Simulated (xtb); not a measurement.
**Ge2H6O: geometry relaxation (part 1 of 5)**

- system: Ge2H6O
- method: GFN1-xTB, ALPB solvent ethanol (xtb 6.7.1)

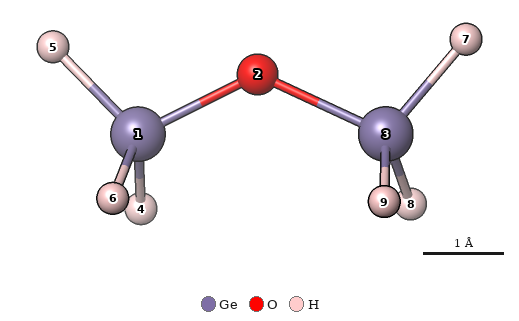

**Figure 1.** The starting structure (ball-and-stick view, seen on its broad side; atoms are numbered from 1 in the order of the input). Sticks mark near contacts. Bond lengths as drawn: Ge–H 1.49 to 1.57 Å and Ge–O 1.69 to 1.80 Å.

Input (struc.xyz):
```
9
Ge2H6O
Ge    -0.67870000     1.09331100    -0.91269000
O      0.67547800     0.23119200    -0.38126900
Ge     0.77871800    -1.03760700     0.89396300
H     -1.70390400     0.10594000    -1.47740000
H     -0.21995200     2.08528600    -2.00976400
H     -1.31245400     1.83663000     0.21712200
H      2.28654100    -1.45667800     0.94619500
H     -0.07854000    -2.23279500     0.41786200
H      0.24382600    -0.52135900     2.19781700
```

Hardware: 1 thread of Intel Xeon (Granite Rapids), 96 GiB of memory available, shared host.

Launched with:
```bash
xtb struc.xyz --opt vtight --alpb ethanol --norestart --gfn 1 > out.txt
```

Output:
```
* xtb version 6.7.1
   ID    Z sym.   atoms
    1   32 Ge     1, 3
    2    8 O      2
    3    1 H      4-9

           -------------------------------------------------
          |                Calculation Setup                |
           -------------------------------------------------

          program call               : xtb struc.xyz --opt vtight --alpb ethanol --norestart --gfn 1
          coordinate file            : struc.xyz
          omp threads                :                     1

molecular fragmentation (1/2 indicates fragments):
111112112
# atoms in fragment 1/2:     7     2
 fragment masses (1/2) :      165.29        2.02
CMA distance (Bohr)    :   2.929
constraining FC (au)   :  0.0500

           -------------------------------------------------
          |                 G F N 1 - x T B                 |
           -------------------------------------------------

      * Hamiltonian:
        H0-scaling (s, p, d)           1.850000    2.250000    2.000000
        zeta-weighting                 0.000000
      * Dispersion:
        s8                             2.400000
        a1                             0.630000
        a2                             5.000000
        s9                             0.000000
      * Repulsion:
        kExp                           1.500000
        rExp                           1.000000
      * Coulomb:
        alpha                          2.000000
        third order                    atomic
        anisotropic                    false
      * Halogen bond correction:
        rad-scale                      1.300000
        damping                        0.440000

      * Solvation model:               ALPB
        Solvent                        ethanol
        Parameter file                 internal GFN1-xTB/ALPB
        Dielectric constant                2.5300E+01
        Reference state                gsolv [1 M gas/solution]
        Free energy shift                  3.9695E-03 Eh       2.4909E+00 kcal/mol
        Temperature                        2.9815E+02 K
        Density                            7.8930E-01 kg/L
        Solvent mass                       4.6070E+01 g/mol
        Interaction kernel             P16
        Born radius scaling (c1)           1.6636E+00
        Born radii integrator          GBOBC
        Born offset                        0.0000E+00 a0       0.0000E+00 AA
        H-bond correction              true
        Ion screening                  false
        Surface tension                    1.0000E-05 Eh       1.5569E+01 dyn/cm
        Grid points                               230 per atom

          ...................................................
          :                      SETUP                      :
          :.................................................:
          :  # basis functions                  36          :
          :  # atomic orbitals                  34          :
          :  # shells                           20          :
          :  # electrons                        20          :
          :  # halogen bonds                     0          :
          :  max. iterations                   250          :
          :  Hamiltonian                  GFN1-xTB          :
          :  restarted?                      false          :
          :  GBSA solvation                   true          :
          :  PC potential                    false          :
          :  electronic temp.          300.0000000     K    :
          :  accuracy                    1.0000000          :
          :  -> integral cutoff          0.2500000E+02      :
          :  -> integral neglect         0.1000000E-07      :
          :  -> SCF convergence          0.1000000E-05 Eh   :
          :  -> wf. convergence          0.2000000E-04 e    :
          :  Broyden damping             0.4000000          :
          :  net charge                          0          :
          :  unpaired electrons                  0          :
          ...................................................

 iter      E             dE          RMSdq      gap      omega  full diag
   1    -11.0798182 -0.110798E+02  0.527E+00    7.13       0.0  T
   2    -11.2307894 -0.150971E+00  0.295E+00    3.88       1.0  T
   3    -11.2996199 -0.688306E-01  0.189E+00    5.45       1.0  T
   4    -11.3208678 -0.212479E-01  0.329E-01    4.94       1.0  T
   5    -11.3206704  0.197452E-03  0.136E-01    4.95       1.0  T
   6    -11.3213718 -0.701437E-03  0.193E-02    4.94       1.7  T
   7    -11.3213700  0.175693E-05  0.167E-02    4.95       2.0  T
   8    -11.3213730 -0.298680E-05  0.754E-03    4.95       4.4  T
   9    -11.3213737 -0.706252E-06  0.200E-04    4.95     167.0  T
  10    -11.3213737  0.459094E-09  0.255E-04    4.95     130.8  T
  11    -11.3213737 -0.834737E-09  0.903E-06    4.95    3691.0  T

   *** convergence criteria satisfied after 11 iterations ***

         #    Occupation            Energy/Eh            Energy/eV
      -------------------------------------------------------------
         1        2.0000           -0.7463122             -20.3082
       ...           ...                  ...                  ...
         4        2.0000           -0.5315109             -14.4631
         5        2.0000           -0.5248816             -14.2828
         6        2.0000           -0.5193676             -14.1327
         7        2.0000           -0.4752961             -12.9335
         8        2.0000           -0.4719180             -12.8415
         9        2.0000           -0.4582361             -12.4692
        10        2.0000           -0.4552555             -12.3881 (HOMO)
        11                         -0.2734956              -7.4422 (LUMO)
        12                         -0.2438798              -6.6363
        13                         -0.1964950              -5.3469
        14                         -0.1835959              -4.9959
        15                         -0.1817868              -4.9467
       ...                                ...                  ...
        34                          0.5768283              15.6963
      -------------------------------------------------------------
                  HL-Gap            0.1817599 Eh            4.9459 eV
             Fermi-level           -0.3643755 Eh           -9.9152 eV

 SCC (total)                   0 d,  0 h,  0 min,  0.006 sec
 SCC setup                      ...        0 min,  0.000 sec (  2.659%)
 Dispersion                     ...        0 min,  0.000 sec (  0.333%)
 classical contributions        ...        0 min,  0.000 sec (  0.104%)
 integral evaluation            ...        0 min,  0.001 sec ( 24.416%)
 iterations                     ...        0 min,  0.002 sec ( 29.354%)
 molecular gradient             ...        0 min,  0.003 sec ( 41.926%)
 printout                       ...        0 min,  0.000 sec (  1.086%)

         :::::::::::::::::::::::::::::::::::::::::::::::::::::
         ::                     SUMMARY                     ::
         :::::::::::::::::::::::::::::::::::::::::::::::::::::
         :: total energy             -11.273565550400 Eh    ::
         :: total w/o Gsasa/hb       -11.267533614750 Eh    ::
         :: gradient norm              0.074041611788 Eh/a0 ::
         :: HOMO-LUMO gap              4.945938307668 eV    ::
         ::.................................................::
         :: SCC energy               -11.321373736736 Eh    ::
         :: -> electrostatic           0.078987205794 Eh    ::
         :: -> Gsolv                  -0.007428754305 Eh    ::
         ::    -> Gelec               -0.001396818655 Eh    ::
         ::    -> Gsasa               -0.009898281816 Eh    ::
         ::    -> Ghb                 -0.000103196578 Eh    ::
         ::    -> Gshift               0.003969542743 Eh    ::
         :: repulsion energy           0.050202593996 Eh    ::
         :: dispersion energy         -0.002394407661 Eh    ::
         :: halogen bond corr.         0.000000000000 Eh    ::
         :: add. restraining           0.000000000000 Eh    ::
         :: total charge              -0.000000000000 e     ::
         :::::::::::::::::::::::::::::::::::::::::::::::::::::

      -----------------------------------------------------------
     |                   =====================                   |
     |                        A N C O P T                        |
     |                   =====================                   |
     |               Approximate Normal Coordinate               |
     |                Rational Function Optimizer                |
      -----------------------------------------------------------
      -----------------------------------------------------------
     |                   =====================                   |
     |                        A N C O P T                        |
     |                   =====================                   |
     |               Approximate Normal Coordinate               |
     |                Rational Function Optimizer                |
      -----------------------------------------------------------

          ...................................................
          :                      SETUP                      :
          :.................................................:
          :   optimization level         verytight          :
          :   max. optcycles                   200          :
          :   ANC micro-cycles                  20          :
          :   degrees of freedom                21          :
          :.................................................:
          :   RF solver                   davidson          :
          :   write xtbopt.log                true          :
          :   linear?                        false          :
          :   energy convergence         0.1000000E-06 Eh   :
          :   grad. convergence          0.2000000E-03 Eh/α :
          :   maxmium RF displ.          1.0000000          :
          :   Hlow (freq-cutoff)         0.1000000E-01      :
          :   Hmax (freq-cutoff)         5.0000000          :
          :   S6 in model hess.         20.0000000          :
          ...................................................

generating ANC from exact Hessian ...
Using Lindh-Hessian (1995)
 Shifting diagonal of input Hessian by    9.5547737973408677E-003
 Lowest  eigenvalues of input Hessian
    0.000000    0.000000    0.000000    0.000000    0.000000    0.000000
    0.010000    0.012525    0.014557    0.018921    0.020217    0.021676
    0.022540    0.025474    0.027863    0.029575    0.039810    0.062533
 Highest eigenvalues
    0.416088    0.456473    0.488069    0.507936    0.729496    1.394747

........................................................................
.............................. CYCLE    1 ..............................
........................................................................

 iter      E             dE          RMSdq      gap      omega  full diag
   1    -11.3213737 -0.113214E+02  0.191E-06    4.95       0.0  T
   2    -11.3213737 -0.177636E-13  0.851E-07    4.95   39154.6  T
   3    -11.3213737  0.142109E-13  0.650E-07    4.95   51310.9  T
     SCC iter.                  ...        0 min,  0.001 sec
     gradient                   ...        0 min,  0.003 sec
 * total energy  :   -11.2735656 Eh     change       -0.7922552E-12 Eh
   gradient norm :     0.0740416 Eh/α   predicted     0.0000000E+00 (-100.00%)
   displ. norm   :     0.2096528 α      lambda       -0.9874014E-02
   maximum displ.:     0.1273026 α      in ANC's #14, #13, #3, ...

........................................................................
.............................. CYCLE    2 ..............................
........................................................................

 iter      E             dE          RMSdq      gap      omega  full diag
   1    -11.3357696 -0.113358E+02  0.182E-01    5.05       0.0  T
   2    -11.3358401 -0.705432E-04  0.108E-01    4.97       1.0  T
   3    -11.3358768 -0.366815E-04  0.517E-02    5.02       1.0  T
   4    -11.3359312 -0.544038E-04  0.173E-02    5.00       1.9  T
   5    -11.3359412 -0.100120E-04  0.480E-03    5.00       6.9  T
   6    -11.3359412 -0.477765E-07  0.664E-04    5.00      50.2  T
   7    -11.3359412 -0.374277E-08  0.247E-04    5.00     135.1  T
   8    -11.3359412 -0.176435E-09  0.225E-05    5.00    1480.5  T
   9    -11.3359412 -0.625100E-11  0.481E-06    5.00    6929.0  T
     SCC iter.                  ...        0 min,  0.001 sec
     gradient                   ...        0 min,  0.003 sec
 * total energy  :   -11.2802915 Eh     change       -0.6725910E-02 Eh
   gradient norm :     0.0369367 Eh/α   predicted    -0.5154011E-02 ( -23.37%)
   displ. norm   :     0.1550980 α      lambda       -0.2731184E-02
   maximum displ.:     0.1032639 α      in ANC's #3, #14, #4, ...

........................................................................
.............................. CYCLE    3 ..............................
........................................................................

 iter      E             dE          RMSdq      gap      omega  full diag
   1    -11.3421677 -0.113422E+02  0.106E-01    5.04       0.0  T
   2    -11.3421936 -0.258799E-04  0.629E-02    5.01       1.0  T
   3    -11.3421995 -0.594387E-05  0.305E-02    5.04       1.1  T
   4    -11.3422135 -0.139523E-04  0.108E-02    5.02       3.1  T
   5    -11.3422161 -0.267289E-05  0.466E-03    5.02       7.1  T
   6    -11.3422164 -0.296036E-06  0.165E-03    5.03      20.2  T
   7    -11.3422165 -0.278691E-07  0.310E-04    5.02     107.5  T
   8    -11.3422165 -0.126828E-09  0.197E-05    5.02    1688.3  T
   9    -11.3422165 -0.411227E-11  0.543E-06    5.02    6142.5  T
     SCC iter.                  ...        0 min,  0.001 sec
     gradient                   ...        0 min,  0.003 sec
 * total energy  :   -11.2817312 Eh     change       -0.1439710E-02 Eh
   gradient norm :     0.0182288 Eh/α   predicted    -0.1398442E-02 (  -2.87%)
   displ. norm   :     0.1464270 α      lambda       -0.8829747E-03
   maximum displ.:     0.1142152 α      in ANC's #3, #5, #10, ...

........................................................................
.............................. CYCLE    4 ..............................
........................................................................
```

Run time: the xtb run behind this (9 atoms in its input) took 0.18 s (wall time) on one thread of Intel Xeon 6975P-C (Granite Rapids). The machine was shared with other jobs, which can slow a run.
